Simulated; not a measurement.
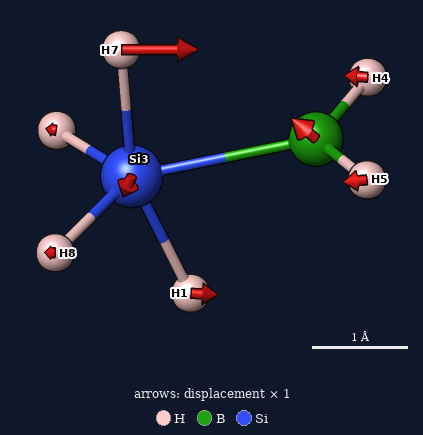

A constrained relaxation of BSiH6 (multiplicity 2). The starting structure is drawn; red arrows show the displacements, at their true length. The two geometries are superimposed by the best rigid fit.

A ball-and-stick model, seen from a free direction.

The reaction that was planned forms H1–Si3 and breaks H1–B2 (atoms numbered from 1 in input order).

All numbers below come from an electronic-structure code, UKS PBE0-D4/def2-SVP.

The input:
```yaml
crystal:
  periodic: [false, false, false]
  atoms:
    - {symbol: H, position_ang: [0.055800, -1.479400, 0.673300]}
    - {symbol: B, position_ang: [-1.200000, 0.340700, -0.051000]}
    - {symbol: Si, position_ang: [0.718600, -0.204400, 0.030300]}
    - {symbol: H, position_ang: [-1.651600, 0.918800, 0.848700]}
    - {symbol: H, position_ang: [-1.815900, 0.067800, -0.995500]}
    - {symbol: H, position_ang: [1.602700, 0.079300, 1.168800]}
    - {symbol: H, position_ang: [0.878400, 1.213300, -0.636100]}
    - {symbol: H, position_ang: [1.412000, -0.936100, -1.038600]}
basis:
  gaussian: {orbitals: def2-SVP}
magnetization: {spin_polarized: true, initial_magnetization: 1}
hamiltonian: {xc: pbe0, dispersion: d4}
relax: {f_tol: 0.04, max_steps: 150, escape_saddle: false, constraints: [{distance: [0, 2]}, {distance: [0, 1]}]}
```

Command:
```bash
dft run in.yaml --threads 2 --pin off --events-out ev --progress --plain --max-ram 4352MiB
```

Question: Atoms of which element are displaced furthest, and by how much?

Answer: Hydrogen: up to 0.83 Å, against 0.38 Å for boron.

Question: What did the optimiser do to the structure, and how much energy did it gain?

Answer: H7 moves most after the best rigid fit: 0.83 Å. By element the largest moves are H 0.83 Å, B 0.38 Å, Si 0.29 Å. Among the contacts that change: B2–H7 2.329 → 1.265 Å, Si3–H7 1.575 → 2.017 Å, B2–H4 1.161 → 1.206 Å, B2–Si3 1.996 → 2.032 Å. New bonds form: B2–H7 (2.33 → 1.26 Å). Bond angles that change, for instance: H1–Si3–H6 95.3° → 113.9°, Si3–B2–H4 118.6° → 109.7°, B2–Si3–H6 123.9° → 116.8°. After 8 accepted moves (9 points after the start) the energy has fallen by 133.4 kJ/mol. Largest force component left free by the constraints: 1 eV/Å at the start, 0.023 eV/Å at the end. The line search rejected the trial step at point 5 of the run, counted from 0.

Run time: the PBE0-D4/def2-SVP run behind this (8 atoms in its input) needed 12 s on 2 threads of Arm Neoverse V2. The host was shared, and the program was a development build.
